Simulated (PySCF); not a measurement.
**3-butenoic acid (C4H6O2): runs on many settings**

Which settings matter for 3-butenoic acid (C4H6O2) (`C=CCC(=O)O`)?

Computed with PySCF 2.14.0, with density-fitted response routines of our own, on a single molecule in the gas phase. Atoms count from 0, in the outputs and in this text.

## 1. Starting geometry

12 atoms, charge 0, multiplicity 1; geometry from: GFN2-xTB.

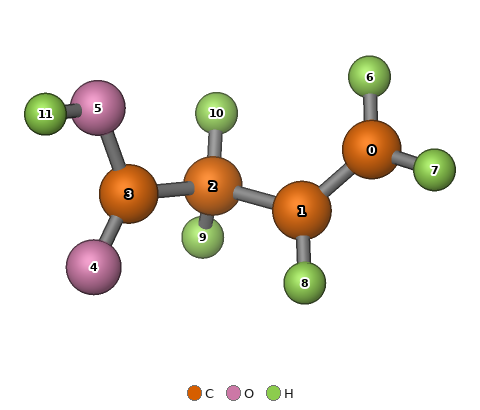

The starting geometry (carbon orange, oxygen pink, hydrogen green), atoms numbered.

## 2. NMR shieldings: PBE0/pcSseg-1

The job: settings as JSON, then the geometry in Å.

```
{"job": {"kind": "nmr", "xc": "PBE0", "basis": "pcSseg-1"}, "charge": 0, "multiplicity": 1}
C     -1.949841     0.463975     0.020318
C     -0.966609    -0.292037    -0.427810
C      0.213730    -0.712284     0.400766
C      1.453980    -0.090770    -0.199820
O      1.999093    -0.449780    -1.207001
O      1.876382     0.956671     0.517596
H     -1.972641     0.824498     1.035689
H     -2.777840     0.746798    -0.606460
H     -0.950470    -0.640928    -1.451156
H      0.320147    -1.798003     0.359808
H      0.104408    -0.376372     1.430809
H      2.650861     1.367547     0.101235
```

With the program's defaults for keys left out, this is: GIAO PBE0/pcSseg-1 NMR shielding, non-relativistic, gas phase.

The run is started by

```
> OMP_NUM_THREADS=1 python probes_run.py task.json out
```

One launch serves the whole session: the jobs run in the order shown.

Output:

```text
coarse grid: 10240 points
cycle   1  E = -305.8824130965  dE =  9.501e-01  |g| = 9.215e-01  |ddm| = 3.026e+00
cycle   2  E = -305.5827527395  dE =  2.997e-01  |g| = 1.583e+00  |ddm| = 1.546e+00
cycle   3  E = -306.0278916896  dE = -4.451e-01  |g| = 2.789e-01  |ddm| = 1.103e+00
cycle   4  E = -306.0420299232  dE = -1.414e-02  |g| = 7.208e-02  |ddm| = 2.054e-01
cycle   5  E = -306.0428023600  dE = -7.724e-04  |g| = 2.278e-02  |ddm| = 4.871e-02
cycle   6  E = -306.0429163224  dE = -1.140e-04  |g| = 4.840e-03  |ddm| = 1.861e-02
cycle   7  E = -306.0429203334  dE = -4.011e-06  |g| = 2.258e-03  |ddm| = 4.459e-03
final grid: 99480 points
cycle   8  E = -306.0993814281  dE = -1.395e-05  |g| = 1.250e-02  |ddm| = 2.093e-02
cycle   9  E = -306.0993245005  dE =  5.693e-05  |g| = 2.125e-02  |ddm| = 2.078e-02
cycle  10  E = -306.0994112370  dE = -8.674e-05  |g| = 2.524e-03  |ddm| = 1.357e-02
cycle  11  E = -306.0994124702  dE = -1.233e-06  |g| = 3.775e-04  |ddm| = 1.632e-03
cycle  12  E = -306.0994124919  dE = -2.166e-08  |g| = 1.429e-04  |ddm| = 2.983e-04
cycle  13  E = -306.0994124962  dE = -4.336e-09  |g| = 4.320e-05  |ddm| = 1.287e-04
cycle  14  E = -306.0994124966  dE = -4.258e-10  |g| = 1.134e-05  |ddm| = 3.797e-05
converged SCF energy = -306.0994124966

GIAO shielding tensors (ppm)
atom      isotropic    diamagn.    paramagn.     s11        s22        s33       span
  0 C       61.091     253.898    -192.808    -51.278     77.347    157.203    208.482
  1 C       45.465     255.611    -210.146    -74.162     54.436    156.122    230.284
  2 C      141.974     247.790    -105.815    127.985    141.137    156.800     28.815
  3 C       11.945     250.192    -238.247    -93.779     53.123     76.491    170.271
  4 O      -98.479     401.839    -500.318   -332.389   -229.425    266.377    598.766
  5 O      121.744     391.774    -270.030    -20.316    134.385    251.163    271.479
  6 H       26.109      31.149      -5.040     22.772     25.705     29.851      7.079
  7 H       26.174      29.265      -3.090     23.458     25.302     29.762      6.304
  8 H       25.369      31.423      -6.054     23.015     24.815     28.276      5.260
  9 H       28.548      29.264      -0.716     26.057     26.967     32.621      6.564
 10 H       28.594      31.141      -2.547     26.025     28.679     31.079      5.054
 11 H       25.824      30.113      -4.288     20.335     23.096     34.042     13.707
```

Run time: 13 s. Hardware: 1 thread of Arm Neoverse V2, shared host; peak memory 0.63 GiB.

Shifts follow as δ = σ(reference) − σ, with reference shieldings (ppm) from runs at the same level and on the same kind of geometry: 1H TMS 31.72, 13C TMS 186.9, 17O H2O 336.1. The references are single molecules in the gas phase, so shifts against H2O, NH3, PH3, H3PO4 or CFCl3 are not on the usual liquid scales and can be off by tens of ppm. Atoms listed in one row are averaged.

```
  atoms                             environment  σ (ppm)  δ (ppm)  δ scaled to CDCl3
     C3                  carboxylic acid carbon     11.9    175.0              168.9
     C1                               alkene CH     45.5    141.5              136.1
     C0                    terminal =CH2 carbon     61.1    125.8              120.9
     C2                 sp3 CH2 α to a carbonyl    142.0     45.0               42.0
     H8                hydrogen on an alkene CH    25.37     6.35               6.09
    H11     hydrogen on an acid hydroxyl oxygen    25.82     5.89                  –
     H6      hydrogen on a terminal =CH2 carbon    26.11     5.61               5.39
     H7      hydrogen on a terminal =CH2 carbon    26.17     5.54               5.33
H9, H10  hydrogen on an sp3 CH2 α to a carbonyl    28.57     3.15               3.07
     O4                         carbonyl oxygen    -98.5    434.6                  –
     O5                    acid hydroxyl oxygen    121.7    214.3                  –
```

The scaled column applies a straight-line fit of computed shieldings to shifts measured in CDCl3 (root-mean-square error 0.16 ppm for H, 1.9 ppm for C).

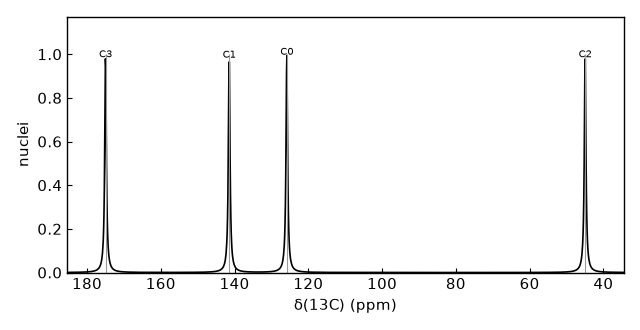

13C lines at the computed shifts, without couplings. Lines are broadened to a width of 0.52 ppm (Lorentzian).

Charges from the same density, by scheme (e):

| atoms | Mulliken | IAO | Hirshfeld | ESP fit |
| --- | --- | --- | --- | --- |
| C0 | -0.13 | -0.31 | -0.10 | -0.53 |
| C1 | -0.25 | -0.13 | -0.03 | 0.04 |
| C2 | -0.17 | -0.32 | -0.07 | -0.34 |
| C3 | 0.42 | 0.54 | 0.22 | 0.72 |
| O4 | -0.40 | -0.47 | -0.28 | -0.55 |
| O5 | -0.36 | -0.48 | -0.17 | -0.59 |

Hirshfeld charges:

```csv
atom,value (e)
C0,-0.10
C1,-0.03
C2,-0.07
C3,0.22
O4,-0.28
O5,-0.17
H6,0.05
H7,0.05
H8,0.05
H9,0.06
H10,0.05
H11,0.19
```

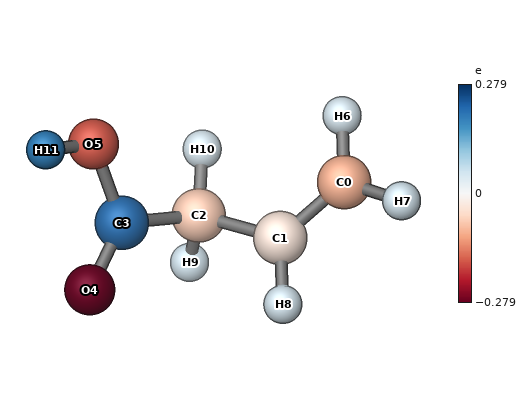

Hirshfeld charges, as colours on the atoms.

Mayer bond orders: C0–C1 1.98, C1–C2 1.02, C2–C3 0.94, C3–O4 1.98, C3–O5 1.15.

The fields below are evaluated on a grid from the run's orbitals.

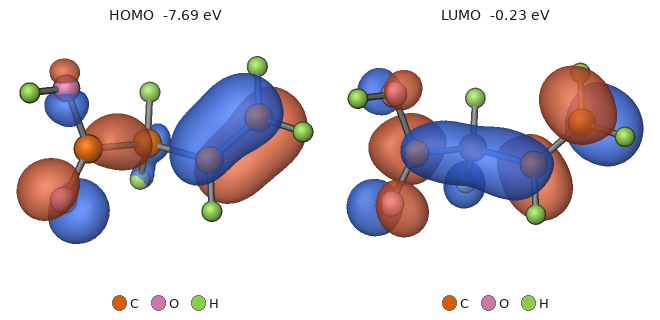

PBE0/pcSseg-1 orbitals near the gap, drawn at the value that encloses 70 % of each; the two colours are the two signs.

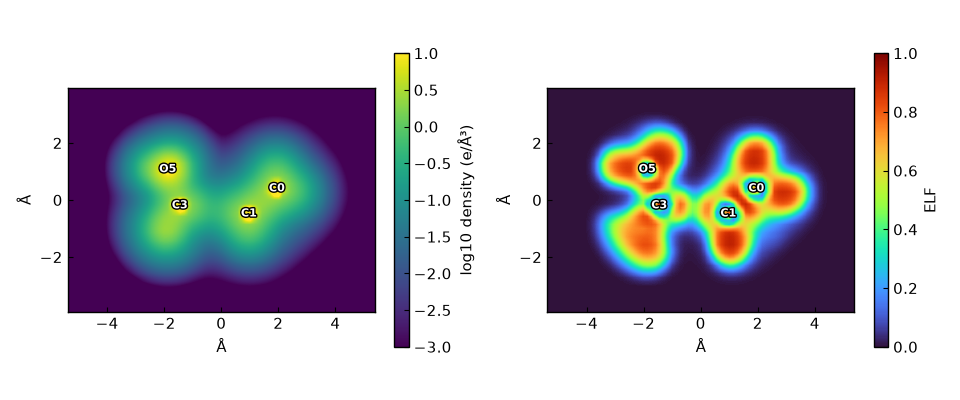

Density (left) and ELF (right) in a plane through or near 4 of the atoms.

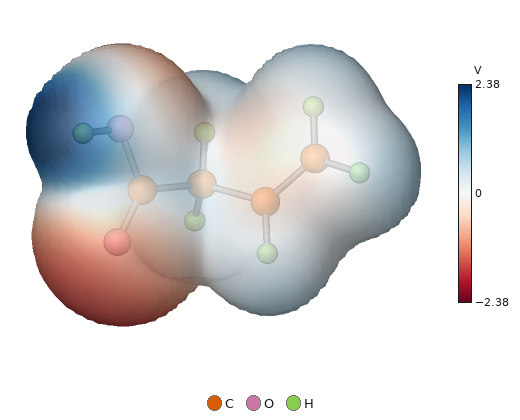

The potential that a unit positive charge feels on the 0.002 e/bohr³ surface, from -1.62 V near O4 to 2.38 V near H11.

## 3. Ultraviolet spectrum: PBE0/def2-SVPD

The job, as its differences from that of step 2:

```diff
@@ -1,2 +1,2 @@
-{"job": {"kind": "nmr", "xc": "PBE0", "basis": "pcSseg-1"}, "charge": 0, "multiplicity": 1}
+{"job": {"kind": "uv", "xc": "PBE0", "basis": "def2-SVPD", "nstates": 6, "ntriplets": 2}, "charge": 0, "multiplicity": 1}
 C     -1.949841     0.463975     0.020318
```

Level: TDDFT PBE0/def2-SVPD, vertical, gas phase, core orbitals frozen in the response.

Output:

```text
coarse grid: 10240 points
cycle   1  E = -305.7162533851  dE =  8.984e-01  |g| = 8.803e-01  |ddm| = 4.757e+00
cycle   2  E = -305.4084704358  dE =  3.078e-01  |g| = 1.556e+00  |ddm| = 2.759e+00
cycle   3  E = -305.8566112270  dE = -4.481e-01  |g| = 2.632e-01  |ddm| = 1.814e+00
cycle   4  E = -305.8697554625  dE = -1.314e-02  |g| = 6.995e-02  |ddm| = 3.768e-01
cycle   5  E = -305.8705444272  dE = -7.890e-04  |g| = 2.199e-02  |ddm| = 8.131e-02
cycle   6  E = -305.8706565562  dE = -1.121e-04  |g| = 4.400e-03  |ddm| = 4.215e-02
cycle   7  E = -305.8706600818  dE = -3.526e-06  |g| = 2.036e-03  |ddm| = 8.342e-03
final grid: 99480 points
cycle   8  E = -305.9260826198  dE = -1.823e-05  |g| = 1.154e-02  |ddm| = 1.089e-01
cycle   9  E = -305.9260309456  dE =  5.167e-05  |g| = 1.978e-02  |ddm| = 3.713e-02
cycle  10  E = -305.9261093945  dE = -7.845e-05  |g| = 2.314e-03  |ddm| = 2.098e-02
cycle  11  E = -305.9261104847  dE = -1.090e-06  |g| = 3.633e-04  |ddm| = 2.800e-03
cycle  12  E = -305.9261105064  dE = -2.176e-08  |g| = 1.321e-04  |ddm| = 5.686e-04
cycle  13  E = -305.9261105103  dE = -3.858e-09  |g| = 4.248e-05  |ddm| = 3.476e-04
cycle  14  E = -305.9261105107  dE = -4.209e-10  |g| = 1.292e-05  |ddm| = 7.947e-05
converged SCF energy = -305.9261105107

Static polarisability (au): isotropic 56.314, principal 45.718 53.478 69.746

Singlet excitations
state   eV       nm        f      main configurations
  1   5.7216    216.7   0.01598   H->L 0.47, H-1->L 0.32, H->L+2 0.09
  2   6.7534    183.6   0.07575   H-1->L 0.48, H->L 0.31
  3   7.1364    173.7   0.05432   H->L+1 0.85
  4   7.2724    170.5   0.05967   H->L+2 0.58, H-1->L+2 0.20, H->L 0.12
  5   7.6889    161.3   0.05730   H-1->L+1 0.43, H->L+3 0.35, H-1->L+2 0.11
  6   7.9757    155.5   0.02827   H->L+3 0.47, H-1->L+1 0.35

Triplet excitations (Tamm-Dancoff, eV): 4.3987 5.2825
```

Wall time 20 s (1 thread of Arm Neoverse V2, shared host); peak memory 0.73 GiB.

The orbitals next to the gap, with their largest atomic shares:

```
orbital      eV                       atoms
 HOMO−3  -10.12   C1 24 %, C0 20 %, C2 16 %
 HOMO−2   -9.49   O4 46 %, O5 37 %, C3 12 %
 HOMO−1   -8.47   O4 49 %, C1 13 %, C0 11 %
   HOMO   -7.75   C0 29 %, C1 26 %, O4 19 %
   LUMO   -0.40   C0 19 %, C3 19 %, C1 18 %
 LUMO+1    0.42  O5 31 %, H11 17 %, C3 14 %
 LUMO+2    0.58   C3 25 %, C1 16 %, C0 15 %
```

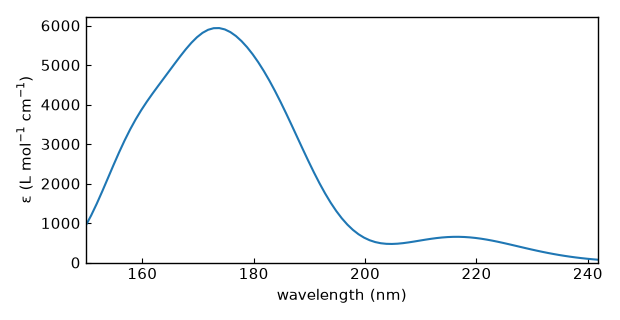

Absorption spectrum: each of the 6 states is a Gaussian band of 0.4 eV half-width at 1/e. Beyond the last state computed it falls off for lack of states.

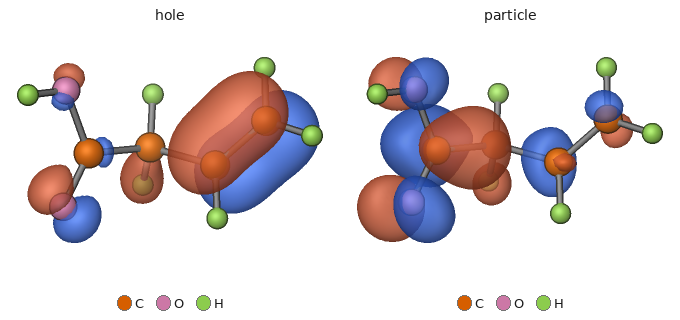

Leading natural transition orbitals of singlet state 2: the electron leaves the hole (left) for the particle orbital (right).

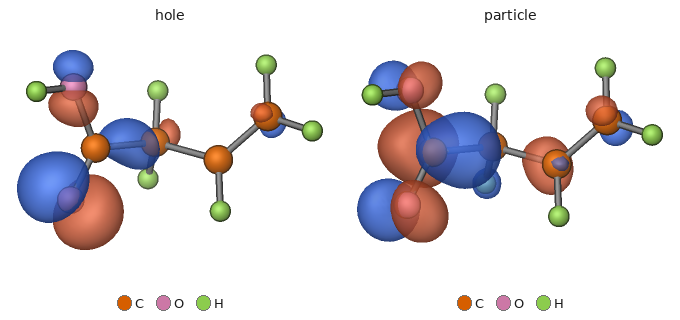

Leading natural transition orbitals of singlet state 1: the electron leaves the hole (left) for the particle orbital (right).

Ground-state properties from the same run:

```csv
property,computed
dipole moment (D),1.74
polarisability (Å³),8.34
HOMO–LUMO gap (eV),7.35
−ε(HOMO) (eV),7.75
```

## 4. Indirect couplings: mPW1PW91/6-311G**

The job, as its differences from that of step 3:

```diff
@@ -1,2 +1,2 @@
-{"job": {"kind": "uv", "xc": "PBE0", "basis": "def2-SVPD", "nstates": 6, "ntriplets": 2}, "charge": 0, "multiplicity": 1}
+{"job": {"kind": "j", "xc": "mPW1PW91", "basis": "6-311G**", "scf": {"level_shift": 0.2}}, "charge": 0, "multiplicity": 1}
 C     -1.949841     0.463975     0.020318
```

With the program's defaults for keys left out, this is: mPW1PW91/6-311G** indirect spin-spin coupling, non-relativistic, gas phase.

Output:

```text
final grid: 99480 points
cycle   1  E = -306.2895653298  dE =  9.840e-01  |g| = 9.925e-01  |ddm| = 2.717e+00
cycle   2  E = -306.2287913790  dE =  6.077e-02  |g| = 1.239e+00  |ddm| = 1.247e+00
cycle   3  E = -306.4699448978  dE = -2.412e-01  |g| = 2.357e-01  |ddm| = 5.265e-01
cycle   4  E = -306.4795885612  dE = -9.644e-03  |g| = 6.305e-02  |ddm| = 1.430e-01
cycle   5  E = -306.4803669207  dE = -7.784e-04  |g| = 9.277e-03  |ddm| = 5.024e-02
cycle   6  E = -306.4803854924  dE = -1.857e-05  |g| = 6.092e-03  |ddm| = 1.080e-02
cycle   7  E = -306.4803920655  dE = -6.573e-06  |g| = 2.065e-03  |ddm| = 3.795e-03
cycle   8  E = -306.4803928472  dE = -7.817e-07  |g| = 4.945e-04  |ddm| = 1.698e-03
cycle   9  E = -306.4803929061  dE = -5.886e-08  |g| = 8.246e-05  |ddm| = 5.450e-04
cycle  10  E = -306.4803929089  dE = -2.872e-09  |g| = 2.503e-05  |ddm| = 1.673e-04
cycle  11  E = -306.4803929093  dE = -3.893e-10  |g| = 1.130e-05  |ddm| = 6.421e-05
level shift removed, Fock matrix diagonalised once more
converged SCF energy = -306.4803929093

Indirect spin-spin couplings (Hz)
  i      j    bonds     total        FC       PSO       DSO        SD
  0 C    1 C    1     75.876    84.978    -9.253     0.151         -
  0 C    2 C    2      0.588     0.986    -0.364    -0.034         -
  0 C    3 C    3      3.385     3.301     0.100    -0.016         -
  0 C    5 O    4     -0.177    -0.182    -0.005     0.009         -
  0 C    6 H    1    141.208   140.120     0.454     0.634         -
  0 C    7 H    1    144.127   143.055     0.483     0.589         -
  0 C    8 H    2      0.494     2.211    -1.171    -0.547         -
  0 C    9 H    3      5.545     5.727     0.229    -0.410         -
  0 C   10 H    3      6.154     6.503    -0.386     0.038         -
  1 C    2 C    1     36.050    36.935    -1.118     0.233         -
  1 C    3 C    2     -4.859    -4.704    -0.251     0.096         -
  1 C    4 O    3     -0.237    -0.309     0.065     0.007         -
  1 C    5 O    3      0.371     0.406    -0.045     0.010         -
  1 C    6 H    2     -3.709    -1.809    -1.392    -0.508         -
  1 C    7 H    2     -1.121     0.710    -1.303    -0.528         -
  1 C    8 H    1    145.363   144.344     0.134     0.885         -
  1 C    9 H    2     -9.029    -8.988     0.034    -0.075         -
  1 C   10 H    2     -5.379    -5.105    -0.165    -0.109         -
  1 C   11 H    4     -0.230    -0.175     0.347    -0.401         -
  2 C    3 C    1     55.227    56.342    -1.443     0.328         -
  2 C    4 O    2     -0.862    -2.096     1.200     0.034         -
  2 C    5 O    2    -19.138   -19.522     0.390    -0.005         -
  2 C    6 H    3      7.356     7.486    -0.169     0.039         -
  2 C    7 H    3     11.337    11.498     0.297    -0.458         -
  2 C    8 H    2      3.273     3.422     0.019    -0.168         -
  2 C    9 H    1    123.952   122.150     0.840     0.962         -
  2 C   10 H    1    122.712   120.991     0.717     1.004         -
  2 C   11 H    3      7.245     7.441     0.555    -0.752         -
  3 C    4 O    1     31.790    18.813    13.091    -0.114         -
  3 C    5 O    1     33.093    26.709     6.536    -0.153         -
  3 C    6 H    4     -2.130    -2.155     0.064    -0.039         -
  3 C    7 H    4     -1.998    -2.002     0.197    -0.192         -
  3 C    8 H    3      2.264     2.274    -0.180     0.170         -
  3 C    9 H    2     -8.464    -8.394    -0.232     0.161         -
  3 C   10 H    2     -7.436    -7.330    -0.249     0.142         -
  3 C   11 H    2     -5.688    -4.153    -1.018    -0.518         -
  4 O    9 H    3     -0.230    -0.490     0.204     0.057         -
  4 O   10 H    3     -1.382    -1.836     0.122     0.332         -
  4 O   11 H    3      1.732    -0.696     2.384     0.044         -
  5 O    9 H    3     -3.377    -3.488    -0.126     0.238         -
  5 O   10 H    3     -1.612    -1.686     0.204    -0.130         -
  5 O   11 H    1    -65.659   -55.858    -9.394    -0.406         -
  6 H    7 H    2     -2.540    -2.270     3.243    -3.512         -
  6 H    8 H    3     14.173    15.160     2.301    -3.288         -
  6 H    9 H    4     -3.098    -2.858     1.011    -1.251         -
  6 H   10 H    4     -0.347    -0.587    -1.438     1.679         -
  6 H   11 H    6     -0.325    -0.118     0.929    -1.136         -
  7 H    8 H    3      9.401     9.827     0.258    -0.684         -
  7 H    9 H    4     -3.115    -2.815     1.348    -1.648         -
  7 H   10 H    4     -0.597    -0.232     1.269    -1.634         -
  7 H   11 H    6     -0.329    -0.110     0.949    -1.168         -
  8 H    9 H    3      4.806     4.798     0.308    -0.300         -
  8 H   10 H    3      8.943     9.416     2.315    -2.788         -
  8 H   11 H    5     -0.204     0.064     1.176    -1.444         -
  9 H   10 H    2    -10.431   -10.328     2.091    -2.194         -
  9 H   11 H    4      0.987     1.433     2.090    -2.536         -
 10 H   11 H    4      0.555     1.011     2.332    -2.788         -
```

Wall time 12 s (1 thread of Arm Neoverse V2, shared host); peak memory 0.64 GiB.

The basis is not made for couplings: without tight functions at the nuclei these values are rough.

A choice of the couplings up to four bonds, sorted by the number of bonds, with means over like pairs; isotopes 13C, 1H, 17O:

```csv
pair,bonds,J (Hz),Fermi contact (Hz),dihedral (°)
C1–H8,1,145.4,144.3,–
C0–H7,1,144.1,143.1,–
C0–H6,1,141.2,140.1,–
C2–H9,1,123.3,121.6,–
C0–C1,1,75.9,85.0,–
O5–H11,1,-65.7,-55.9,–
C2–C3,1,55.2,56.3,–
C1–C2,1,36.0,36.9,–
C3–O5,1,33.1,26.7,–
C2–O5,2,-19.1,-19.5,–
H9–H10,2,-10.4,-10.3,–
C3–H9,2,-8.0,-7.9,–
C1–H9,2,-7.2,-7.0,–
C3–H11,2,-5.7,-4.2,–
C1–C3,2,-4.9,-4.7,–
C1–H6,2,-3.7,-1.8,–
C2–H8,2,3.3,3.4,–
H6–H7,2,-2.5,-2.3,–
H6–H8,3,14.2,15.2,-179
C2–H7,3,11.3,11.5,180
H7–H8,3,9.4,9.8,1
C2–H6,3,7.4,7.5,-1
C2–H11,3,7.2,7.4,-178
H8–H9,3,6.9,7.1,–
C0–H9,3,5.8,6.1,–
C0–C3,3,3.4,3.3,-115
O5–H9,3,-2.5,-2.6,–
C3–H6,4,-2.1,-2.2,–
C3–H7,4,-2.0,-2.0,–
H7–H9,4,-1.9,-1.5,–
H6–H9,4,-1.7,-1.7,–
```

The spin-dipole term was not solved, so all couplings lack that part.

The response was solved for the nuclei of C, H alone, so couplings that need other nuclei can be missing.

Quadrupole couplings from the field gradients of the same density:

```csv
atom,isotope,eQq/h (MHz),η
O5,17O,-9.818,0.43
O4,17O,9.397,0.17
```

Shifts (PBE0/pcSseg-1, unscaled) and these couplings together give the proton spectrum at 400 MHz below.

1H NMR δ 6.35 (ddt, J = 14.2, 9.4, 6.9 Hz, 1H), 5.89 (br s, 1H), 5.61 (ddt, J = 14.2, 2.5, 1.7 Hz, 1H), 5.54 (dq, J = 9.4, 2.1 Hz, 1H), 3.15 (dt, J = 6.9, 1.8 Hz, 2H). The letters are first-order; like nuclei with unlike couplings give more lines.

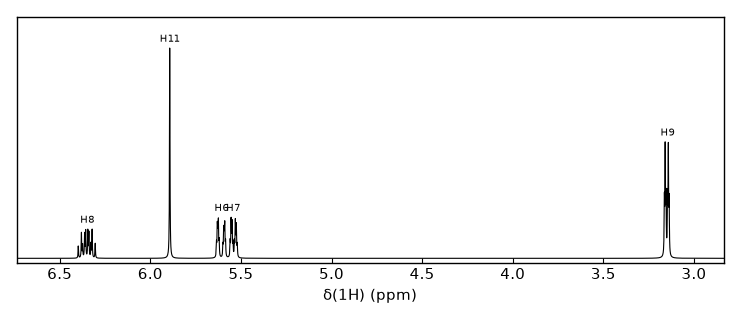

Simulated proton spectrum at 400 MHz, by exact diagonalisation of each spin system; lines 1.2 Hz wide, exchangeable protons uncoupled.

(Continued in part 2 of 2.)
